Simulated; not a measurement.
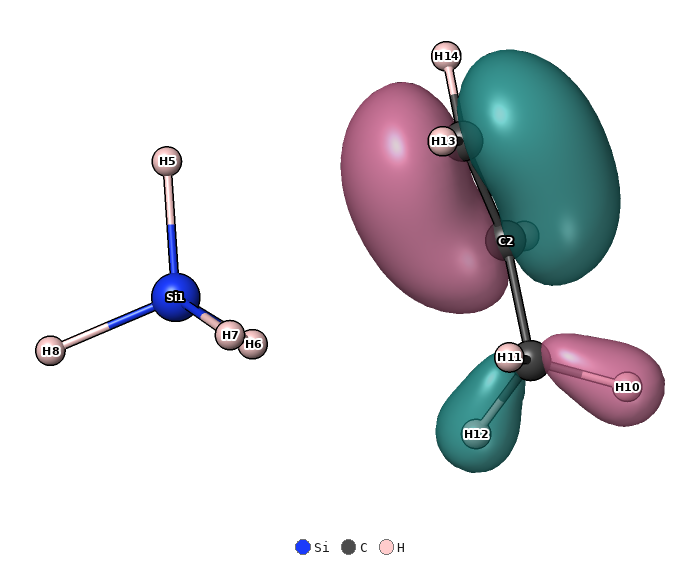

Figure. SiH4···C3H6. The HOMO at ±0.15 Å⁻³ᐟ² (teal and pink are the two phases), seen across its widest extent.

The product side of a reaction path; geometry: PBE0-D4/def2-TZVP.

Level of theory: RKS PBE0-D4/def2-TZVPP.

```xyz
14

Si    1.1503   -0.9331    1.7882
C    -1.1007    0.4662   -0.7102
C    -0.3687   -0.2044   -1.8197
C    -0.6901    1.5546   -0.0732
H     0.7098    0.2230    2.6069
H    -0.0277   -1.7203    1.3450
H     1.9143   -0.4623    0.6060
H     2.0292   -1.8045    2.6135
H    -2.0426    0.0101   -0.4106
H    -0.9807   -0.2422   -2.7262
H     0.5633    0.3129   -2.0542
H    -0.1299   -1.2408   -1.5597
H     0.2426    2.0451   -0.3352
H    -1.2693    1.9956    0.7295
```

What is the character of this orbital?

Answer. It lies mainly on C4 (about 40 %), C2 (about 35 %) and C3 (about 5 %); π-bonding across C4–C2. Its energy is −7.45 eV.

Run time: a run of the PBE0-D4/def2-TZVPP calculation behind this (14 atoms in its input) took 3.1 s of wall time on 4 threads of Arm Neoverse V2. The host was shared with other jobs. The program was a development build.
